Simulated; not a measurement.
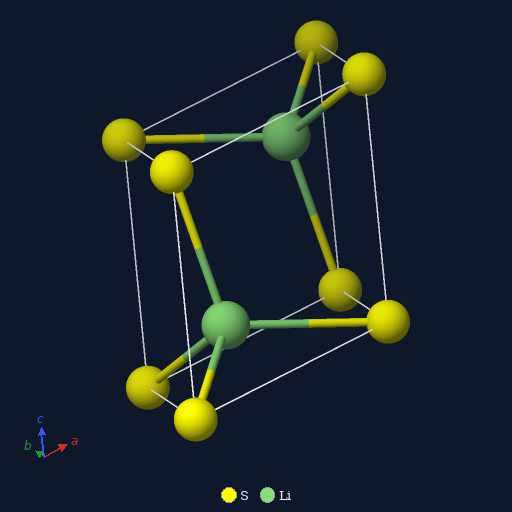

System: Li₂S, space group Fm-3m (No. 225) (cell built by us, not taken from a database). The picture shows the cell.

Starting cell:
```xyz
3
Lattice="0.0000 2.8453 2.8453 2.8453 0.0000 2.8453 2.8453 2.8453 0.0000" Properties=species:S:1:pos:R:3 pbc="T T T"
S     0.0000    0.0000    0.0000
Li    1.4226    1.4226    1.4226
Li    4.2679    4.2679    4.2679
```

Computed with an electronic-structure code: Born effective charges by linear response at the zone centre, in units of the proton charge, Cartesian axes of the given cell; DFT, r2SCAN, plane waves, PAW. Level: r2SCAN, no spin polarisation.

periodic directions 3; potentials PAW; wave cutoff 500 eV; k mesh 6×6×6.

Predict the mean Born effective charge of each atom. The cases: S; Li 1; Li 2.

The largest in size is that of S, −1.89 e, and the charges add up to 0.00 e. The charges are isotropic.

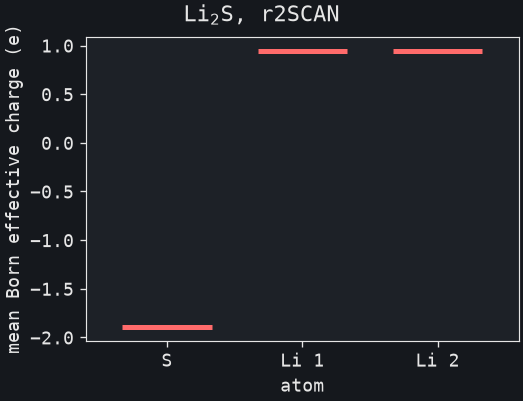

Time and hardware: the run behind this (3 atoms in its input) took 8.1 s of wall time on 4 threads of Intel Xeon 6975P-C (Granite Rapids), with a peak memory of 0.71 GiB. The host was shared, and the program was a development build.
